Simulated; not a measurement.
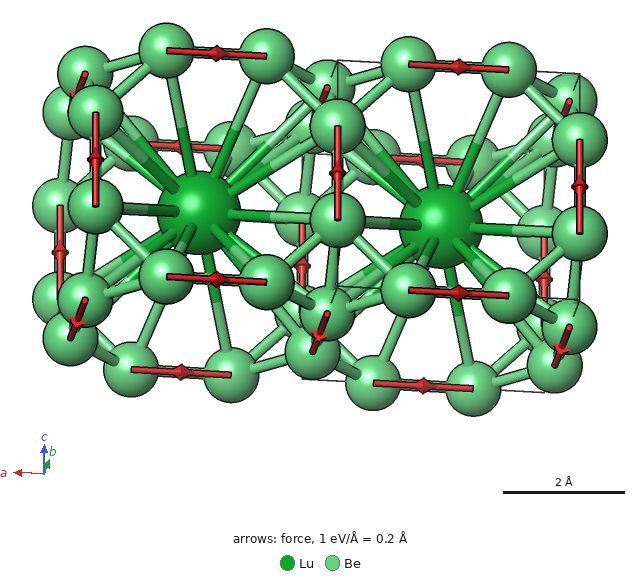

Starting geometry of solid LuBe$_{6}$ (a generated structure, set up in Pm-3m) (coarse preliminary run) with the computed forces as red arrows. The picture is a ball-and-stick view of the cell of the calculation, repeated 2 × 1 × 1 with one cell outlined, seen from a free direction.

Computed with DFT PBE, scalar-relativistic, plane waves, PAW. Settings: plane-wave cutoff 420 eV; k-point mesh 4 × 4 × 4; occupations gaussian; smearing width 0.1 eV; no spin polarisation; cell and atoms relaxed; force threshold 0.04 eV/Å; at most 70 steps.

### What follows when this structure is relaxed?

It isn't relaxed: the largest force vector, on Be atoms, is 5.41 eV/Å. The atoms end up moving mostly along the starting forces (cosine between the two patterns 1.00). The energy falls by 705 meV per atom in 4 accepted moves (5 points after the start). The largest force component goes from 5.4 to 0.014 eV/Å. The pressure goes from 53.62 to 0.16 GPa. The SCF was repeated once at an unchanged geometry on a basis and grid sized afresh for the cell, which shifted the energy by 5.0 meV per atom at most. The largest moves relative to the cell, 0.054 Å, are those of Be atoms. Lu stays in place. The drawn cell changes as follows: a = b = c 4.077 → 4.690 Å (+15.0 %); the volume changes by +52.2 %. Near-neighbour distances that change, for instance: Be–Lu 3.004 → 3.441 Å, Be–Be 1.689 → 2.019 Å, Be–Be 1.688 → 1.835 Å. The space group stays Pm-3m (No. 221).

Limits of the set-up: the k-point mesh may be coarse for a cell with partly filled bands.

Cost: the PBE cell relaxation behind this (7 atoms in its input) took 14 s of wall time on one thread of Arm Neoverse V1, with a peak memory of 0.36 GiB. Command: `dft run input.yaml --threads 1 --pin off --max-ram 2048MiB --backend cpu --events-out ev --progress --plain --runs-dir out`. The host was shared with other jobs. The program was a development build.
